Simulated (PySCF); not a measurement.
The calculation's input:

```
{"job": {"kind": "nmr", "xc": "PBE0", "basis": "pcSseg-1"}, "charge": 0, "multiplicity": 1}
C      2.020811     1.288567    -0.353048
C      1.385498    -0.090358    -0.241501
C      0.328118    -0.150968     0.860692
C     -0.165774    -1.583351     1.090539
C     -1.271342    -1.862611     0.072690
O     -2.046363    -0.704946    -0.116534
Si    -1.337846     0.669521     0.415028
N     -1.315981     1.762799    -0.917590
H      1.269100     2.025394    -0.620139
H      2.796633     1.290291    -1.116030
H      2.470244     1.579272     0.594879
H      0.934540    -0.355923    -1.199453
H      2.167585    -0.826620    -0.027257
H      0.778557     0.220374     1.783517
H      0.634381    -2.320364     1.002681
H     -0.593245    -1.656203     2.092373
H     -1.935631    -2.664515     0.408672
H     -0.842853    -2.150608    -0.893783
H     -2.043752     1.146486     1.611598
H     -2.074270     1.663099    -1.574007
H     -1.167329     2.737607    -0.719097
```

Launched as:

```sh
OMP_NUM_THREADS=1 python probes_run.py task.json out
```

Geometry: GFN2-xTB.

Level of theory: PBE0/pcSseg-1, SCF density, gas phase, non-relativistic in PySCF.

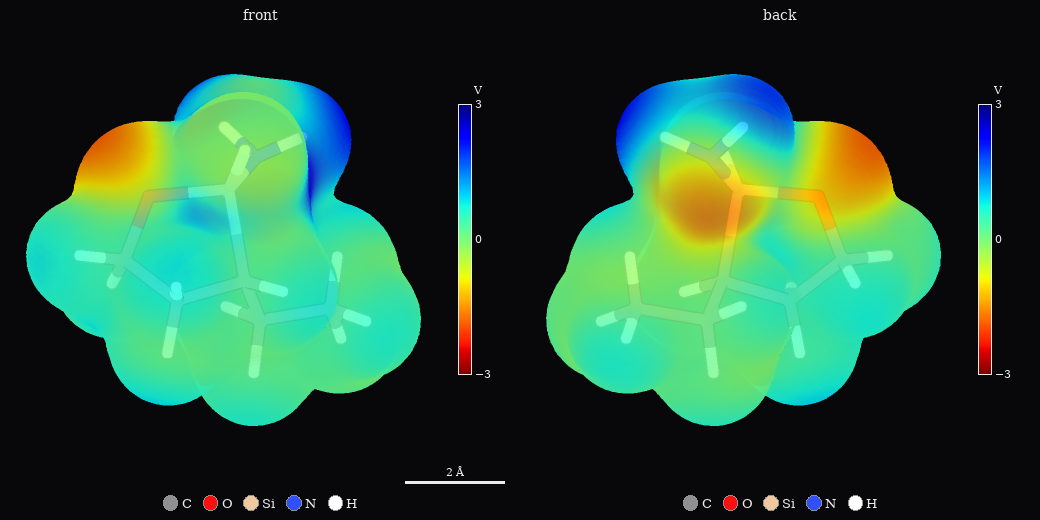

C$_{5}$H$_{13}$NOSi. The electrostatic potential painted on the density surface at 0.004 e/bohr³, seen from the front and from behind; red is negative and blue positive.

Where is the surface potential most negative and most positive?

Answer. The most negative region (about −1.8 V) lies over O6, the most positive (about +2.4 V) over Si7. O6 is a likely acceptor of a hydrogen bond.

What dipole moment does the calculation give?

Answer. Its dipole moment is 0.87 D.

The PBE0/pcSseg-1 NMR shielding run behind this (21 atoms in its input) took 84 s on one thread of Arm Neoverse N1, with a peak memory of 1 GiB. The host was shared, so the time is rough.
